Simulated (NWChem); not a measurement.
# C2H6AlClS (SMILES C[S][Al]([CH3])[Cl]) at 4 levels

Aim: a comparison of 4 runs (HF/STO-3G, HF/3-21G, B3LYP/6-31G*) of C2H6AlClS. 

The calculation is run with NWChem 7.3.0.

1 further run of the same task is left out (set aside as unsound or not needed).

## (1) The structure to begin with

C2H6AlClS has 11 atoms, charge 0, and is taken as a singlet. As SMILES, `C[S][Al]([CH3])[Cl]`. Geometry: relaxed at PBE0-D4/def2-TZVP. This is one conformer, not always the lowest.

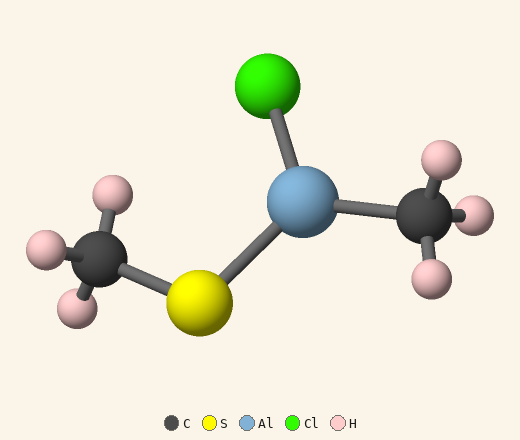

The structure, seen from a chosen angle (carbon dark grey, sulfur yellow, aluminium light blue, chlorine green, hydrogen pink).

## (2) Energy and gradient at HF/STO-3G (run 1)

Contents of c2h6alcls.nw:

```
start c2h6alcls
title "C2H6AlClS gradient"
memory 2200 mb
geometry noautosym nocenter noautoz
 C    -1.705200    1.602100    0.862600
 S    -1.497700    0.092500   -0.135200
 Al    0.631400   -0.299900   -0.114700
 C     1.389700   -1.818900   -1.041500
 Cl    1.871700    1.030700    0.950600
 H    -2.341500    1.368300    1.714900
 H    -0.749700    1.983500    1.217300
 H    -2.190600    2.356700    0.245500
 H     1.920800   -2.472200   -0.343300
 H     2.116000   -1.491300   -1.790700
 H     0.620500   -2.408700   -1.544800
end
basis spherical bse
 * library STO-3G
end
scf
 thresh 1e-08
 maxiter 80
end
task scf gradient
```

The run is started by

```bash
$ nwchem c2h6alcls.nw > c2h6alcls.out
```

Log:

```text
[...]
  functions       =    43
[...]
  wavefunction    = RHF
[...]
         Total SCF energy =  -1165.243535054973
      One-electron energy =  -2265.871191428272
      Two-electron energy =    775.813231522824
 Nuclear repulsion energy =    324.814424850475
        Time for solution =      4.5s
[...]
                         RHF ENERGY GRADIENTS
    atom               coordinates                        gradient
                 x          y          z           x          y          z
   1 C      -3.222361   3.027530   1.630078   -0.004051   0.016536   0.010687
   2 S      -2.830243   0.174800  -0.255491   -0.031378   0.000871  -0.003569
   3 Al      1.193173  -0.566729  -0.216752    0.022172   0.002707   0.004772
   4 C       2.626152  -3.437223  -1.968150    0.001038  -0.013692  -0.009229
   5 Cl      3.537000   1.947741   1.796374    0.006281   0.008118   0.006337
   6 H      -4.424793   2.585712   3.240691   -0.001931  -0.006150   0.000681
   7 H      -1.416728   3.748271   2.300363    0.004588  -0.002913  -0.001481
   8 H      -4.139634   4.453517   0.463928   -0.001194  -0.001505  -0.006212
   9 H       3.629786  -4.671781  -0.648743    0.004886  -0.004040   0.007093
  10 H       3.998660  -2.818148  -3.383932    0.006511   0.004372  -0.005248
  11 H       1.172575  -4.551783  -2.919249   -0.006923  -0.004305  -0.003833
[...]
```

Wall time 7.5 s (1 thread of Intel Xeon Platinum 8259CL at 2.50GHz (Skylake/Cascade Lake), shared host); peak memory 0.099 GiB.

## (3) Energy and gradient at HF/3-21G (run 2)

Contents of c2h6alcls.nw:

```
start c2h6alcls
title "C2H6AlClS"
memory total 2200 mb
geometry units angstrom noautosym nocenter noautoz
  C     -1.705200     1.602100     0.862600
  S     -1.497700     0.092500    -0.135200
  Al     0.631400    -0.299900    -0.114700
  C      1.389700    -1.818900    -1.041500
  Cl     1.871700     1.030700     0.950600
  H     -2.341500     1.368300     1.714900
  H     -0.749700     1.983500     1.217300
  H     -2.190600     2.356700     0.245500
  H      1.920800    -2.472200    -0.343300
  H      2.116000    -1.491300    -1.790700
  H      0.620500    -2.408700    -1.544800
end
basis spherical bse
  C library 3-21G
  S library 3-21G
  Al library 3-21G
  Cl library 3-21G
  H library 3-21G
end
scf
  thresh 1e-08
  maxiter 80
  print low
end
task scf gradient
```

The run is started by

```bash
$ nwchem c2h6alcls.nw > c2h6alcls.out
```

Log:

```text
[...]
  functions       =    69
[...]
  wavefunction    = RHF
[...]
         Total SCF energy =  -1172.375884007070
      One-electron energy =  -2268.259773661135
      Two-electron energy =    771.069464803590
 Nuclear repulsion energy =    324.814424850475
        Time for solution =      9.5s
[...]
                         RHF ENERGY GRADIENTS
    atom               coordinates                        gradient
                 x          y          z           x          y          z
   1 C      -3.222361   3.027530   1.630078    0.009520  -0.032274  -0.020593
   2 S      -2.830243   0.174800  -0.255491    0.015007   0.019070   0.014951
   3 Al      1.193173  -0.566729  -0.216752    0.000765   0.022136   0.015028
   4 C       2.626152  -3.437223  -1.968150   -0.006085   0.009663   0.005660
   5 Cl      3.537000   1.947741   1.796374   -0.019597  -0.020719  -0.016616
   6 H      -4.424793   2.585712   3.240691   -0.004642  -0.002262   0.006008
   7 H      -1.416728   3.748271   2.300363    0.007917   0.000882   0.001433
   8 H      -4.139634   4.453517   0.463928   -0.003502   0.005033  -0.004985
   9 H       3.629786  -4.671781  -0.648743    0.001691  -0.001696   0.003470
  10 H       3.998660  -2.818148  -3.383932    0.002455   0.002331  -0.002422
  11 H       1.172575  -4.551783  -2.919249   -0.003529  -0.002164  -0.001933
[...]
```

It took 16 s on 1 thread of Intel Xeon Platinum 8259CL at 2.50GHz (Skylake/Cascade Lake), shared host; peak memory 0.099 GiB.

Run 3 isn't shown in full; the table further down has it.

## (4) Energy and gradient at B3LYP/6-31G(d) (Cartesian functions) (run 4)

Contents of input.xyz:

```xyz
11
C2H6AlClS B3LYP
C     -1.705200     1.602100     0.862600
S     -1.497700     0.092500    -0.135200
Al     0.631400    -0.299900    -0.114700
C      1.389700    -1.818900    -1.041500
Cl     1.871700     1.030700     0.950600
H     -2.341500     1.368300     1.714900
H     -0.749700     1.983500     1.217300
H     -2.190600     2.356700     0.245500
H      1.920800    -2.472200    -0.343300
H      2.116000    -1.491300    -1.790700
H      0.620500    -2.408700    -1.544800
```

Contents of input.nw:

```
start input
title "C2H6AlClS B3LYP"
memory 2200 mb
geometry units angstroms noautosym nocenter noautoz
  load input.xyz
end
basis
  C library 6-31G*
  S library 6-31G*
  Al library 6-31G*
  Cl library 6-31G*
  H library 6-31G*
end
dft
  xc b3lyp
  grid fine
  convergence energy 1e-08
  iterations 100
  mulliken
end
task dft gradient
```

The run is started by

```bash
$ nwchem input.nw > input.out
```

Log:

```text
[...]
          Wavefunction type:  closed shell.
          No. of atoms     :    11
          No. of electrons :    64
[...]
          Charge           :     0
          Spin multiplicity:     1
[...]
          AO basis - number of functions:    99
[...]
              XC Information
              --------------
                         B3LYP Method XC Potential
                     Hartree-Fock (Exact) Exchange  0.200
                        Slater Exchange Functional  0.800 local
                    Becke 1988 Exchange Functional  0.720 non-local
              Lee-Yang-Parr Correlation Functional  0.810
                  VWN I RPA Correlation Functional  0.190 local
[...]
 d= 0,ls=0.0,diis     1  -1180.7154097170 -1.51D+03  1.11D-02  6.86D-01     5.4
[...]
 d= 0,ls=0.0,diis     8  -1180.7718123246  9.71D-09  4.79D-06  1.79D-07    33.2
         Total DFT energy =    -1180.771812324600
      One electron energy =    -2276.413852281324
           Coulomb energy =      856.645150634424
    Exchange-Corr. energy =      -85.817535528175
 Nuclear repulsion energy =      324.814424850476
[...]
  wavefunction    = closed shell
[...]
```

Wall time 52 s (1 thread of Intel Xeon Platinum 8259CL at 2.50GHz (Skylake/Cascade Lake), shared host); peak memory 0.13 GiB.

## (5) All runs side by side

| run | level | iteration cap | module | energy (Eh) | dipole moment (D) | HOMO energy (eV) | LUMO energy (eV) | wall time |
| --- | --- | --- | --- | --- | --- | --- | --- | --- |
| 1 | HF/STO-3G | 80 | scf | -1165.243535 | 1.94 | -6.96 | 7.91 | 7.5 s |
| 2 | HF/3-21G | 80 | scf | -1172.375884 | – | – | – | 16 s |
| 3 | B3LYP/6-31G* (spherical functions) | 100 | dft | -1180.762710 | 0.43 | -6.90 | -0.71 | 50 s |
| 4 | B3LYP/6-31G* (Cartesian functions) | 100 | dft | -1180.771812 | 0.43 | -6.89 | -0.70 | 52 s |

## (6) Outcome

| quantity | value |
| --- | --- |
| run 4: total energy | -1180.77181 Eh |
| run 4: dipole moment | 0.43 D |
| run 4: HOMO energy | -6.89 eV |
| run 4: LUMO energy | -0.70 eV |
| run 4: HOMO–LUMO gap | 6.19 eV |
| run 4: largest force on an atom | 0.543 eV/Å |

In words: Over runs 1, 3, 4 the dipole moment (its size) runs from 0.43 D (B3LYP/6-31G*) to 1.94 D (HF/STO-3G). The two ends differ in method and basis. Over runs 1, 3, 4 the HOMO–LUMO gap runs from 6.19 eV (B3LYP/6-31G*) to 14.87 eV (HF/STO-3G). In run 1 the basis is minimal, so the values are rough. All runs together took 2.1 min, the longest 52 s.
